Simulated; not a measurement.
# Electron bands of Hf₂CO₂ MXene 4 layers

Hf₂CO₂ MXene 4 layers, a = 3.336 Å in the plane. These bands were computed with PBE (a plane-wave cutoff of 420 eV and 18 × 18 × 1 k-points). Zero is the top of the valence band.

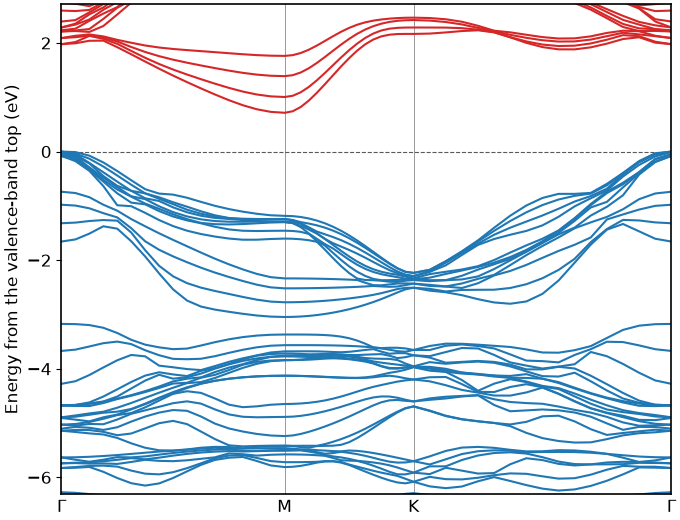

On the lines shown, the highest filled state is at Γ, the lowest empty one at M. That makes an indirect gap of 0.71 eV. Vertical transitions start at 1.90 eV, at M. Spin–orbit coupling is left out.

```
point  highest filled (eV)  lowest empty (eV)  difference (eV)
    Γ                 0.00               1.98             1.98
    M                −1.18               0.71             1.90
    K                −2.23               2.17             4.40
```

Run time: 5 min on 4 threads of Arm Neoverse V1, shared host (SCF, bands and DOS, PBE-D3(BJ), Hf2CO2, 20 atoms, k-mesh 18×18×1, cutoff 420 eV).
